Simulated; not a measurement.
# CsBiSb: a trial structure relaxed

Where does CsBiSb go from the start given, TbTiSi type (P4/nmm, No. 129)?

Computed with an electronic-structure code (DFT PBE, scalar-relativistic, plane waves, PAW, unless a step's input says otherwise).

**1. Starting point**

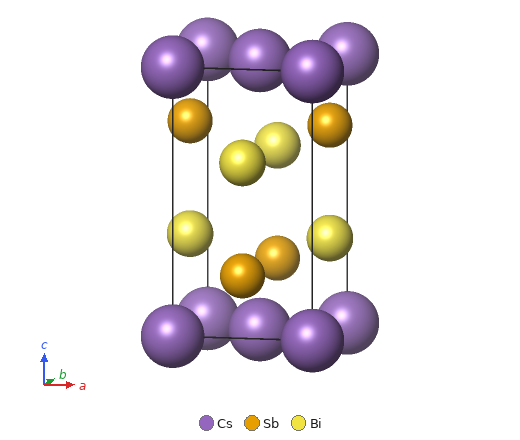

Start, viewed slightly off an axis; caesium purple, antimony amber, bismuth yellow. Atoms on the faces are drawn again on the opposite ones.

Structure file:

```xyz
6
Lattice="4.9052 0.0000 0.0000 0.0000 4.9052 0.0000 0.0000 0.0000 9.2321" Properties=species:S:1:pos:R:3 pbc="T T T"
Cs    0.0000    0.0000    0.0000
Cs    2.4526    2.4526    0.0000
Sb    2.4526    0.0000    2.1455
Sb    0.0000    2.4526    7.0865
Bi    2.4526    0.0000    6.0184
Bi    0.0000    2.4526    3.2137
```

This is candidate A: TbTiSi type (P4/nmm, No. 129).

**2. Probe: one point at the start (candidate A)**

Contents of input.yaml:

```yaml
crystal:
  lattice:
    - [4.9051760235, 0.0, 0.0]
    - [0.0, 4.9051760235, 0.0]
    - [0.0, 0.0, 9.2320678756]
  atoms:
    - { symbol: Cs, position: [0.0, 0.0, 0.0] }
    - { symbol: Cs, position: [0.5, 0.5, 0.0] }
    - { symbol: Sb, position: [0.5, 0.0, 0.2324] }
    - { symbol: Sb, position: [0.0, 0.5, 0.7676] }
    - { symbol: Bi, position: [0.5, 0.0, 0.6519] }
    - { symbol: Bi, position: [0.0, 0.5, 0.3481] }
basis:
  ecutwfc: 420
kpoints:
  mp_grid: { grid: [4, 4, 2] }
hamiltonian:
  xc: pbe
scf:
  occupations: { method: gaussian, width: 0.1 }
  lower_state_search: "off"
output:
  forces: true
  stress: true
  eigenvalues: true
```

Command:

```bash
> dft run input.yaml --threads 1 --pin off --max-ram 2560MiB --backend cpu --events-out ev --progress --plain --runs-dir out
```

Standard output, shortened:

```text
Warning: RAYON_NUM_THREADS=1 ignored (pool sized by the plan → 1); use --threads N
[...]
Pseudopotentials: kind: paw
Pseudopotential: Cs, paw, valence charge 9, recommended cutoff 420 eV (normal), Cs.paw
Pseudopotential: Sb, paw, valence charge 15, recommended cutoff 420 eV (normal), Sb.paw
Pseudopotential: Bi, paw, valence charge 15, recommended cutoff 420 eV (normal), Bi.paw
Functional definition: PBE
[...]
Crystal: 6 atoms, lattice volume = 222.130 Å³
Basis set: ecut = 420 eV, 4331 PW (Γ), exchange–correlation on 72×72×128 points (8 copies of the dense FFT grid, shifted against one another)
Bands: 47, of which v1, the nominal top of the filled ones, is band 39 counted from 1 (38 counted from 0)
[...]
SCF converged after 9 iterations
Free energy (F): -49100.618847 eV
[...]
E sigma→0 (E₀):  -49100.609084 eV
Entropy (-TS):   -0.019525 eV (-3.254 meV/atom)
Fermi energy:    8.335037 eV
[...]
--- Forces (eV/Å), atoms counted from 1 ---
  atom   1  Cs    -0.00000000     0.00000000    -0.00000000
  atom   2  Cs     0.00000000     0.00000000     0.00000000
  atom   3  Sb     0.00000000     0.00000000     3.27525248
  atom   4  Sb    -0.00000000     0.00000000    -3.27525248
  atom   5  Bi    -0.00000000     0.00000000    -0.01837152
  atom   6  Bi     0.00000000     0.00000000     0.01837152
[...]
--- Stress (GPa, compression-positive) ---
        1.256347      -0.000000      -0.000000
       -0.000000       1.256347       0.000000
       -0.000000       0.000000       5.443657
  P = ⅓ Tr σ = 2.6521 GPa (26.521 kbar)
--- Band table (eV; the first three rows and the last of 12) ---
[...]
```

Wall time 8.8 s (1 thread of Arm Neoverse V1, shared host); peak memory 0.5 GiB.

The probe gives pressure 2.7 GPa, largest force 3.28 eV/Å, gap on this mesh none (metal). With stress or forces this large, a rough relaxation on a coarse mesh goes ahead of the careful one.

[end of part 1 of 4]
